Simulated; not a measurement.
## Sn_Ga in GaN (F-43m), charge −1

Aim: the structure, spin and electronic states of Sn_Ga in GaN (F-43m) with charge −1. The model is a cell of 54 host atoms with 1 Ga taken out and 1 Sn put in.

Calculated with an electronic-structure code; plane-wave PAW DFT, r2SCAN; relaxation and single points of a defect supercell at fixed charge in a uniform background.

## Step 1: Set-up

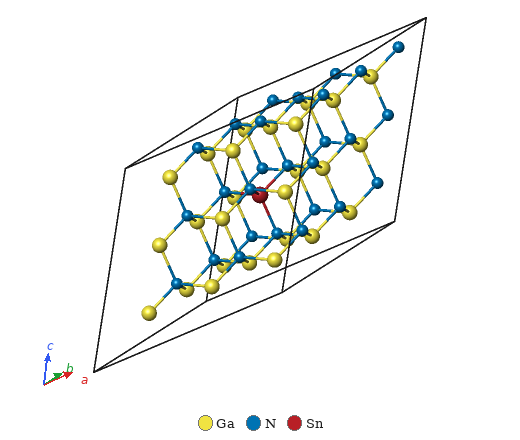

The cell as given, from a free direction (gallium yellow, nitrogen blue, tin red).

The cell holds 54 atoms: 26 Ga, 27 N and 1 Sn. Its edges and angles: a = 9.542 Å, b = 9.542 Å, c = 9.542 Å, α = 60.0°, β = 60.0°, γ = 60.0°. It derives from GaN (space group F-43m). Nearest the centre at fractional (0.333, 0.667, 0.667): Sn35 at 0.00 Å, N30 at 1.95 Å, N18 at 1.95 Å, N34 at 1.95 Å, N36 at 1.95 Å, Ga33 at 3.18 Å, Ga51 at 3.18 Å, Ga29 at 3.18 Å. The cell carries charge −1.

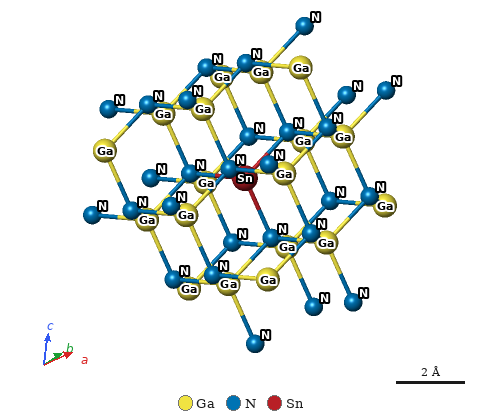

The atoms within 5 Å of the centre.

Structure file:

```xyz
54
Lattice="0.0000 6.7473 6.7473 6.7473 0.0000 6.7473 6.7473 6.7473 0.0000" Properties=species:S:1:pos:R:3 pbc="T T T"
Ga    0.0000    0.0000    0.0000
N     1.1245    1.1245    1.1245
Ga    2.2491    2.2491    0.0000
N     3.3736    3.3736    1.1245
Ga    4.4982    4.4982    0.0000
N     5.6227    5.6227    1.1245
Ga    2.2491    0.0000    2.2491
N     3.3736    1.1245    3.3736
Ga    4.4982    2.2491    2.2491
N     5.6227    3.3736    3.3736
Ga    6.7473    4.4982    2.2491
N     7.8718    5.6227    3.3736
Ga    4.4982    0.0000    4.4982
N     5.6227    1.1245    5.6227
Ga    6.7473    2.2491    4.4982
N     7.8718    3.3736    5.6227
Ga    8.9964    4.4982    4.4982
N    10.1209    5.6227    5.6227
Ga    0.0000    2.2491    2.2491
N     1.1245    3.3736    3.3736
Ga    2.2491    4.4982    2.2491
N     3.3736    5.6227    3.3736
Ga    4.4982    6.7473    2.2491
N     5.6227    7.8718    3.3736
Ga    2.2491    2.2491    4.4982
N     3.3736    3.3736    5.6227
Ga    4.4982    4.4982    4.4982
N     5.6227    5.6227    5.6227
Ga    6.7473    6.7473    4.4982
N     7.8718    7.8718    5.6227
Ga    4.4982    2.2491    6.7473
N     5.6227    3.3736    7.8718
Ga    6.7473    4.4982    6.7473
N     7.8718    5.6227    7.8718
Sn    8.9964    6.7473    6.7473
N    10.1209    7.8718    7.8718
Ga    0.0000    4.4982    4.4982
N     1.1245    5.6227    5.6227
Ga    2.2491    6.7473    4.4982
N     3.3736    7.8718    5.6227
Ga    4.4982    8.9964    4.4982
N     5.6227   10.1209    5.6227
Ga    2.2491    4.4982    6.7473
N     3.3736    5.6227    7.8718
Ga    4.4982    6.7473    6.7473
N     5.6227    7.8718    7.8718
Ga    6.7473    8.9964    6.7473
N     7.8718   10.1209    7.8718
Ga    4.4982    4.4982    8.9964
N     5.6227    5.6227   10.1209
Ga    6.7473    6.7473    8.9964
N     7.8718    7.8718   10.1209
Ga    8.9964    8.9964    8.9964
N    10.1209   10.1209   10.1209
```

Screening for the image-charge correction: ε∞ = 6.00, ε0 = 10.56, computed on the host (DFPT, PBEsol, on the r2SCAN cell), and a cell off the functional's own equilibrium shifts the ionic part.

The cell's shortest repeat is 9.5 Å.

The run is spin-polarised, with the moment locked to 2 μB.

## Step 2: Relaxation, r2SCAN

Random displacements of about 0.05 Å break the site symmetry at the start, so that the relaxation can reach a distorted minimum if there is one. Forces are taken on a 2×2×2 shifted mesh. The cell holds 1 electron more than the neutral one, with a uniform background that keeps it neutral on the whole. The moment is locked at 2 μB to get this spin state; other moments, where tried, are runs of their own.

qm1_M2.relax/input.yaml reads:

```yaml
crystal:
  lattice:
    - [0.0, 2.24909694, 2.24909694]
    - [2.24909694, 0.0, 2.24909694]
    - [2.24909694, 2.24909694, 0.0]
  atoms:
    - { symbol: Ga, position: [0.0, 0.0, 0.0] }
    - { symbol: "N", position: [0.25, 0.25, 0.25] }
  supercell: [3, 3, 3]
  defects: [{ substitution: { at: 34, symbol: Sn } }]
total_charge: -1
basis:
  ecutwfc: 500
  xc_grid: 2
hamiltonian:
  xc: r2scan
  pseudopotentials: { kind: paw, paw: { folder: soft_1 } }
kpoints:
  mp_grid: { grid: [2, 2, 2], shift: [0.5, 0.5, 0.5] }
magnetization:
  spin_polarized: true
  initial_magnetization: 2
  spin_locking: { lock_magnetization: hard }
scf:
  occupations: { method: fixed }
  max_iter: 60
output:
  forces: true
  charged_corrections: { epsilon: 6.0, static_epsilon: 10.56 }
relax:
  f_tol: 0.02
  max_steps: 80
  random_displacement: { amplitude: 0.05, seed: 4356 }
checkpoint:
  write: "../qm1_M2.relax.run"
  compress: false
  write_wavefunctions: true
  write_every: 100000
```

The run is started by

```
> dft run input.yaml --threads 4 --pin off --max-ram 7536MiB --backend cpu --events-out ev --progress --plain --runs-dir out
```

Numbers of over 12 decimals in the logs are rounded to 6 here.

Output:

```text
[... repeated set-up lines and file paths are left out, and long positions are rounded to six places ...]
Warning: This run holds its total moment fixed (magnetization.spin_locking.lock_magnetization: hard) and mixes its density by anderson or broyden (scf.mixing.algorithm, typed or taken by auto). [...]
Engine: dft, aarch64-unknown-linux-gnu
Pseudopotentials: kind: paw
Pseudopotential: Ga, paw, valence charge 13, recommended cutoff 500 eV (meta_gga), soft_1/Ga.paw
Pseudopotential: N, paw, valence charge 5, recommended cutoff 500 eV (meta_gga), soft_1/N.paw
Pseudopotential: Sn, paw, valence charge 14, recommended cutoff 500 eV (meta_gga), soft_1/Sn.paw
Functional definition: r2SCAN
  parameter k0 = 0.174
  parameter k1 = 0.065
  parameter a1 = 4.9479
  exchange = r2scan_x(k0 = k0, k1 = k1, a1 = a1)
  correlation = r2scan_c
Crystal: 54 atoms, lattice volume = 614.353 Å³
Basis set: ecut = 500 eV, 15593 PW (Γ), exchange–correlation on 144×144×144 points (8 copies of the dense FFT grid, shifted against one another)
Bands: 299, of which v1, the nominal top of the filled ones, is band 244 counted from 1 (243 counted from 0)
Symmetry: 1 space group operations
k-points: 4 of 8 (time reversal used)
Non-local potential: Ga, projectors of the file, l = 0: 2, l = 1: 2, l = 2: 3, l = 3: 1
Non-local potential: N, projectors of the file, l = 0: 2, l = 1: 2, l = 2: 1
Non-local potential: Sn, projectors of the file, l = 0: 2, l = 1: 2, l = 2: 2, l = 3: 1
PAW form: soft (Blöchl's): semilocal exchange-correlation on the pseudo side does not see the compensation charge
PAW frozen core: Ga, regenerated for the run's functional (the file was generated under x = pbe(κ = 0.804, μ = 0.219515), c = pbe(β = 0.066725))
PAW frozen core: N, regenerated for the run's functional (the file was generated under x = pbe(κ = 0.804, μ = 0.219515), c = pbe(β = 0.066725))
PAW frozen core: Sn, regenerated for the run's functional (the file was generated under x = pbe(κ = 0.804, μ = 0.219515), c = pbe(β = 0.066725))
PAW one-centre angular grid: Ga, 590 points (default); XC on 160 Gauss nodes
PAW one-centre angular grid: N, 302 points (default); XC on 160 Gauss nodes
PAW one-centre angular grid: Sn, 590 points (default); XC on 160 Gauss nodes
Initial density: superposition of atomic densities (chi_scale 0.1, normalization cell, long waves kept (reshape's long-wave potential 0.04 eV rms))
Starting moments: Σ|m| = 2 μB on 54 of 54 sites
Initial wavefunctions: pseudopotential atomic-orbital guess
Functional: x = r2scan, c = r2scan; τ floored in thin density (d = 2e-4 eV/Å³)
SCF iter   1: F=—  HF=-115003.321195 eV  |F-HF|=—  |Δ(HF+E_count)|=         —  Δρ=5.70e-2 (↑5.31e-2 ↓5.70e-2)  dr2=6.60e1  dr2_τ=2.04e0  dr2_m=1.00e-1  M=2.000 μB ∫|m|=2.065 μB  β_m=1.20  ethr=3.10e-3  ⟨swp⟩=4.2  Hψ=6495  notcnv=0  defer=400
preconditioner: auto → Resta (q_TF=auto, 2.626 Å⁻¹)  ε∞=4.4  [insulator: Δε(μ)=0.186 eV  Ē_g=17.876 eV  n_scr=168 (ndim 8)  ℏωp=33.1 eV  f_vac=0.000  ε∞_Penn≈4.4]
spin=Collinear: Resta preconditioning applied to the charge; magnetization (m = ρ↑ − ρ↓) channel mixes plain (no charge-response kernel on spin).
SCF iter   2: F=—  HF=-114992.853087 eV  |F-HF|=—  |Δ(HF+E_count)|=    1.05e1  Δρ=3.51e-2 (↑3.51e-2 ↓3.41e-2)  dr2=2.28e1  dr2_τ=1.00e-1  dr2_m=4.23e-3  M=2.000 μB ∫|m|=2.121 μB  β_m=1.20  ethr=3.10e-3  ⟨swp⟩=2.0  Hψ=3906  notcnv=0  defer=404  κ⁻¹=1.0e0(r=1)
SCF iter   3: F=—  HF=-114991.409334 eV  |F-HF|=—  |Δ(HF+E_count)|=    1.44e0  Δρ=1.70e-2 (↑1.66e-2 ↓1.70e-2)  dr2=3.53e0  dr2_τ=2.28e-2  dr2_m=5.80e-3  M=2.000 μB ∫|m|=2.060 μB  β_m=1.20  ethr=3.10e-3  ⟨swp⟩=2.0  Hψ=3912  notcnv=0  defer=415  κ⁻¹=7.7e-2(r=2)
SCF iter   4: F=—  HF=-114991.565868 eV  |F-HF|=—  |Δ(HF+E_count)|=   1.57e-1  Δρ=9.93e-3 (↑9.93e-3 ↓9.64e-3)  dr2=1.21e0  dr2_τ=1.18e-2  dr2_m=4.36e-4  M=2.000 μB ∫|m|=2.037 μB  β_m=1.20  ethr=7.24e-4  ⟨swp⟩=2.0  Hψ=2648  notcnv=0  defer=413  κ⁻¹=1.0e-2(r=3)
SCF iter   5: F=—  HF=-114991.512220 eV  |F-HF|=—  |Δ(HF+E_count)|=   5.36e-2  Δρ=2.11e-3 (↑2.11e-3 ↓1.88e-3)  dr2=4.86e-2  dr2_τ=6.23e-4  dr2_m=1.56e-3  M=2.000 μB ∫|m|=2.042 μB  β_m=1.20  ethr=2.48e-4  ⟨swp⟩=2.6  Hψ=2998  notcnv=0  defer=422  κ⁻¹=4.3e-4(r=4)
SCF iter   6: F=—  HF=-114991.541724 eV  |F-HF|=—  |Δ(HF+E_count)|=   2.95e-2  Δρ=1.55e-3 (↑1.32e-3 ↓1.55e-3)  dr2=2.47e-2  dr2_τ=1.51e-4  dr2_m=2.35e-4  M=2.000 μB ∫|m|=2.047 μB  β_m=1.20  ethr=9.96e-6  ⟨swp⟩=3.0  Hψ=3928  notcnv=0  defer=424  κ⁻¹=2.4e-4(r=5)
SCF iter   7: F=—  HF=-114991.561441 eV  |F-HF|=—  |Δ(HF+E_count)|=   1.97e-2  Δρ=6.54e-4 (↑6.54e-4 ↓6.10e-4)  dr2=4.46e-3  dr2_τ=4.66e-5  dr2_m=2.13e-4  M=2.000 μB ∫|m|=2.051 μB  β_m=1.20  ethr=5.06e-6  ⟨swp⟩=2.5  Hψ=3900  notcnv=0  defer=424  κ⁻¹=6.7e-5(r=6)
SCF iter   8: F=—  HF=-114991.563658 eV  |F-HF|=—  |Δ(HF+E_count)|=   2.22e-3  Δρ=2.22e-4 (↑2.22e-4 ↓1.97e-4)  dr2=6.51e-4  dr2_τ=5.24e-6  dr2_m=1.84e-5  M=2.000 μB ∫|m|=2.047 μB  β_m=1.20  ethr=9.15e-7  ⟨swp⟩=2.0  Hψ=4320  notcnv=0  defer=424  κ⁻¹=1.3e-5(r=7)
SCF iter   9: F=—  HF=-114991.563772 eV  |F-HF|=—  |Δ(HF+E_count)|=   1.14e-4  Δρ=1.11e-4 (↑1.11e-4 ↓1.11e-4)  dr2=2.17e-4  dr2_τ=1.28e-6  dr2_m=8.30e-7  M=2.000 μB ∫|m|=2.046 μB  β_m=1.20  ethr=1.33e-7  ⟨swp⟩=2.0  Hψ=3942  notcnv=0  defer=424  κ⁻¹=3.9e-6(r=8)
SCF iter  10: F=—  HF=-114991.563896 eV  |F-HF|=—  |Δ(HF+E_count)|=   1.23e-4  Δρ=4.29e-5 (↑4.29e-5 ↓4.02e-5)  dr2=1.84e-5  dr2_τ=2.62e-7  dr2_m=7.56e-7  M=2.000 μB ∫|m|=2.046 μB  β_m=1.20  ethr=4.44e-8  ⟨swp⟩=2.1  Hψ=3944  notcnv=0  defer=424  κ⁻¹=1.4e-6(r=8)
SCF iter  11: F=—  HF=-114991.563939 eV  |F-HF|=—  |Δ(HF+E_count)|=   4.32e-5  Δρ=2.83e-5 (↑2.83e-5 ↓2.72e-5)  dr2=6.20e-6  dr2_τ=8.77e-8  dr2_m=8.62e-8  M=2.000 μB ∫|m|=2.046 μB  β_m=1.20  ethr=2.05e-9  ⟨swp⟩=3.6  Hψ=6575  notcnv=0  κ⁻¹=2.4e-6(r=8)
SCF iter  12: F=-114991.563968 eV  HF=-114991.563961 eV  |F-HF|=7.59e-6  |Δ(HF+E_count)|=   2.21e-5  Δρ=1.72e-5 (↑1.72e-5 ↓1.69e-5)  dr2=2.52e-6  dr2_τ=2.67e-8  dr2_m=1.82e-8  M=2.000 μB ∫|m|=2.046 μB  ethr=1.27e-9  ⟨swp⟩=3.1  Hψ=6308  notcnv=0
SCF 1 converged in 12 iterations: F = -114991.563968 eV  dr2 = 2.52e-6
  greatest PAW one-centre occupation: 0.994 electrons in one spin orbital (limit 2), on the Ga atom at site 36 (counted from 0), in its partial waves of l = 2
relax step   1: F+E_penalty+E_count = -114991.56396843 eV  Δ(F+E_penalty+E_count) = +0.000e0 eV  max|allowed force component| = 2.282e0 eV/Å  Δτ_max = 0.0000 Å  (12 SCF iters, dr2 threshold 1.00e-5 eV, accepted)
[... the SCF cycles and remarks between the steps are left out from here to the last step ...]
[...]
SCF iter   2: F=—  HF=-114993.493646 eV  |F-HF|=—  |Δ(HF+E_count)|=   2.35e-4  Δρ=9.20e-5 (↑9.20e-5 ↓8.34e-5)  dr2=1.03e-4  dr2_τ=3.84e-7  dr2_m=6.98e-7  M=2.000 μB ∫|m|=2.093 μB  β_m=1.20  ethr=3.89e-8  ⟨swp⟩=2.5  Hψ=4573  notcnv=0  defer=415  κ⁻¹=1.0e0(r=1)
SCF iter   3: F=—  HF=-114993.493643 eV  |F-HF|=—  |Δ(HF+E_count)|=   2.56e-6  Δρ=5.51e-5 (↑5.21e-5 ↓5.51e-5)  dr2=4.08e-5  dr2_τ=1.75e-7  dr2_m=5.35e-8  M=2.000 μB ∫|m|=2.093 μB  β_m=1.20  ethr=2.10e-8  ⟨swp⟩=2.0  Hψ=3922  notcnv=0  defer=403  κ⁻¹=6.7e-2(r=2)
SCF iter   4: F=—  HF=-114993.493601 eV  |F-HF|=—  |Δ(HF+E_count)|=   4.28e-5  Δρ=1.69e-5 (↑1.66e-5 ↓1.69e-5)  dr2=5.70e-6  dr2_τ=3.65e-8  dr2_m=1.03e-7  M=2.000 μB ∫|m|=2.093 μB  β_m=1.20  ethr=8.35e-9  ⟨swp⟩=2.0  Hψ=3941  notcnv=0  defer=403  κ⁻¹=6.1e-3(r=3)
SCF iter   5: F=—  HF=-114993.493602 eV  |F-HF|=—  |Δ(HF+E_count)|=   1.58e-6  Δρ=8.57e-6 (↑8.57e-6 ↓7.18e-6)  dr2=1.31e-6  dr2_τ=6.01e-9  dr2_m=2.50e-8  M=2.000 μB ∫|m|=2.093 μB  β_m=1.20  ethr=1.17e-9  ⟨swp⟩=2.0  Hψ=3941  notcnv=0  defer=403  κ⁻¹=2.0e-3(r=4)
SCF iter   6: F=—  HF=-114993.493603 eV  |F-HF|=—  |Δ(HF+E_count)|=   2.82e-7  Δρ=5.37e-6 (↑5.37e-6 ↓5.19e-6)  dr2=4.84e-7  dr2_τ=2.21e-9  dr2_m=7.42e-9  M=2.000 μB ∫|m|=2.093 μB  β_m=1.20  ethr=2.68e-10  ⟨swp⟩=2.2  Hψ=3862  notcnv=0  defer=403  κ⁻¹=5.6e-4(r=5)
SCF iter   7: F=—  HF=-114993.493603 eV  |F-HF|=—  |Δ(HF+E_count)|=   4.68e-8  Δρ=2.74e-6 (↑2.74e-6 ↓2.49e-6)  dr2=9.12e-8  dr2_τ=5.08e-10  dr2_m=1.47e-9  M=2.000 μB ∫|m|=2.093 μB  β_m=1.20  ethr=2.05e-11  ⟨swp⟩=2.6  Hψ=8282  notcnv=0  κ⁻¹=1.7e-4(r=6)
SCF iter   8: F=-114993.493603 eV  HF=-114993.493603 eV  |F-HF|=1.32e-8  |Δ(HF+E_count)|=   1.29e-8  Δρ=8.97e-7 (↑8.49e-7 ↓8.97e-7)  dr2=1.29e-8  dr2_τ=7.06e-11  dr2_m=1.53e-10  M=2.000 μB ∫|m|=2.093 μB  ethr=1.87e-11  ⟨swp⟩=3.6  Hψ=6333  notcnv=0
SCF 8 converged in 8 iterations: F = -114993.493603 eV  dr2 = 1.29e-8
relax step   8: F+E_penalty+E_count = -114993.49360259 eV  Δ(F+E_penalty+E_count) = -1.817e-4 eV  max|allowed force component| = 7.417e-3 eV/Å  Δτ_max = 0.0035 Å  (8 SCF iters, accepted)
NSCF: frozen V_eff on 4 k-points
the band table was solved once a step of the walk had ended and its energy, with any forces and stress, was formed, with the checks that follow a solve (9410 applications of the Hamiltonian). They found nothing against the state; [...]
iter 1 solved again at ethr=2.65e-12 eV; its pass at ethr=3.10e-3 eV (dr2=1.29e-8 eV) is discarded
SCF iter   1: F=—  HF=-114993.493603 eV  |F-HF|=—  |Δ(HF+E_count)|=         —  Δρ=8.97e-7 (↑8.50e-7 ↓8.97e-7)  dr2=1.30e-8  dr2_τ=7.05e-11  dr2_m=1.53e-10  M=2.000 μB ∫|m|=2.093 μB  β_m=1.20  ethr=2.65e-12  ⟨swp⟩=2.4  Hψ=8559  notcnv=0
SCF iter   2: F=-114993.493603 eV  HF=-114993.493603 eV  |F-HF|=7.83e-9  |Δ(HF+E_count)|=   7.54e-9  Δρ=6.51e-7 (↑6.51e-7 ↓6.39e-7)  dr2=7.62e-9  dr2_τ=3.52e-11  dr2_m=1.12e-11  M=2.000 μB ∫|m|=2.093 μB  ethr=2.65e-12  ⟨swp⟩=2.4  Hψ=4379  notcnv=0
SCF 9 converged in 2 iterations: F = -114993.493603 eV  dr2 = 7.62e-9
NSCF: frozen V_eff on 4 k-points
the band table was solved once a step of the walk had ended and its energy, with any forces and stress, was formed, with the checks that follow a solve (7162 applications of the Hamiltonian). They found nothing against the state; [...]
SCF converged after 2 iterations
Stability not checked: this state was not tested for a lower state beside it, because the mixer in use, unlike msr1, does not test its closes by its own steps (another_mixer; see scf.mixing.algorithm and scf.lower_state_search)
Magnetization: 2.0000 μB (245.0000 up, 243.0000 down)
Absolute magnetization: 2.0775 μB (∫|ρ↑−ρ↓|, with the PAW one-centre terms)
Spin contamination: 0.0048 ħ² per cell (⟨S²⟩ above its minimum at these occupations)
Per-site moments (μB) at R_I (Å): [(0.00376615, 0.802479), (0.010899, 0.804518), (0.0032808, 0.802761), [... 51 left out ...]
Free energy (F): -114993.493603 eV
Harris-Foulkes:  -114993.493603 eV  (|F-HF|=7.83e-9)
Internal energy: -114993.493603 eV  (E = F + TS)
E sigma→0 (E₀):  -114993.493603 eV
Fermi energy:    12.939425 (↑ 13.464679, ↓ 9.619308) eV
--- Per-component energies (eV) ---
  E_band       = -356.161499
  E_kinetic    = 6581.728367
  E_local      = -37615.491155  (includes V_loc(G=0)·N_el)
  E_nonlocal   = -1195.178489
  E_hartree    = 23802.413425
  E_xc         = -3202.619753
  E_vxc        = -3832.398917  (∫ρ·V_xc dr)
  E_paw        = -60202.836618  (= ΣΔE_a)
  E_vpaw       = -12109.807333  (= ΣTr[D̂ρ^β])
  E_aug_tail   = 0.000575  (compensation charges beyond the density's cutoff)
  E_vtau       = 210.158890  (kinetic-family band-sum trace: ∫τ·v_τ [+ j·A + Jᵃ·Aᵃ] dr)
  E_ewald      = -43144.467327
  E_core_change = -17.042627  (= ΣΔE_core)
  E_smearing   = -0.000000  (= −TS)
  E_closure    = -0.000000  (closes the sum)
  E_deformation_potential = -18.315397  (in the stress; not in F)
  Σ components = -114993.493603   (vs F -114993.493603, Δ=0.00e0)
--- Forces (eV/Å), atoms counted from 1 ---
  atom   1  Ga     0.00327175     0.00172593     0.00027249
  atom   2  N     -0.00010965    -0.00002671    -0.00045223
  [... 14 atoms left out ...]
  atom  17  Ga    -0.00399597    -0.00117992    -0.00158794
  atom  18  N      0.00198715    -0.00169229    -0.00318658
  [... 6 atoms left out ...]
  atom  25  Ga    -0.00136177     0.00239148     0.00107715
  [... 3 atoms left out ...]
  atom  29  Ga    -0.00371800     0.00092429     0.00107646
  atom  30  N     -0.00141676     0.00207741     0.00366831
  [... 2 atoms left out ...]
  atom  33  Ga    -0.00338997     0.00233273     0.00187911
  atom  34  N     -0.00181716     0.00422626     0.00306153
  atom  35  Sn    -0.00235313     0.00217381     0.00440616
  atom  36  N     -0.00742040     0.00133987     0.00034776
  [... 10 atoms left out ...]
  atom  47  Ga     0.00063450    -0.00155205     0.00086044
  [... 7 atoms left out ...]
  max |Σ_I F_I| component: 4.21e-3 eV/Å
--- Charged-cell corrections in eV (Makov–Payne, q = -1.000 e, ε = 10.560) ---
  F (periodic)     = -114993.493603  (uncorrected; the corrections below are reported, never added to it)
  E_corr1          = +0.231646  (monopole, q²α_M/2εL)
  F Makov-Payne    = -114993.261957  (F + E_corr1; no measured alignment; for a localised charge, not one spread in a band: unchecked)
  no potential alignment in this run, which stands beside a crystal: run the host's input off dft write-host-input, and read the two finished runs by dft place-levels (neither reads a slab, a wire or a sheet, whose cell leaves a vacuum)
--- Band table (eV; the first three rows and the last of 8) ---
  k-point 0 ↑: bands = ["-11.2530", "-11.2507", "-11.2300", "-11.0389", [... 291 left out ...] "19.2211", "19.7852", "19.7878", "20.1795"]
  k-point 1 ↑: bands = ["-11.2531", "-11.2506", "-11.2300", "-11.0389", [... 291 left out ...] "19.1191", "19.3903", "19.5409", "19.7338"]
  [... further k-points left out ...]
--- Relaxed structure (8 steps of the walk, 8 accepted, 0 SCFs on fresh bases) ---
  F+E_penalty+E_count = -114993.49360259 eV   max|allowed force component| = 7.417e-3 eV/Å
  atoms:
    - { symbol: Ga, position: [-0.001202, 0.000765, 0.000151] }
    - { symbol: N, position: [0.083677, 0.083482, 0.082881] }
    [... 14 atoms left out ...]
    - { symbol: Ga, position: [-0.000392, 0.666642, 0.666038] }
    - { symbol: N, position: [0.082389, 0.750445, 0.749836] }
    [... 6 atoms left out ...]
    - { symbol: Ga, position: [0.330565, 0.329461, 0.006041] }
    [... 3 atoms left out ...]
    - { symbol: Ga, position: [0.330516, 0.329344, 0.666645] }
    - { symbol: N, position: [0.417734, 0.392173, 0.761242] }
    [... 2 atoms left out ...]
    - { symbol: Ga, position: [0.330506, 0.667252, 0.328745] }
    - { symbol: N, position: [0.417724, 0.761835, 0.391600] }
    - { symbol: Sn, position: [0.355031, 0.660084, 0.659514] }
    - { symbol: N, position: [0.418172, 0.762601, 0.761992] }
    [... 10 atoms left out ...]
    - { symbol: Ga, position: [0.667183, 0.334317, 0.665753] }
    [... 7 atoms left out ...]
```

It took 18 min on 4 threads of Arm Neoverse V2, shared host; peak memory 6.2 GiB.

(Part 1 of 2 ends here.)

[Logs are printed without paths, hosts, clocks, repeated set-up lines and the standing remarks that a program may print on its own settings, such as how far it seeks lower states.]

[Hosts, paths, dates, database ids (printed as entryN), source tags and the programs' standing remarks are cut or masked in the printed files.]

[A defect's name tells the site on which it was built; relaxed atoms can leave that site.]

[For some hosts the program warned that the k-mesh of the response run may be too coarse for force constants and the static dielectric constant; such warnings are not shown here.]
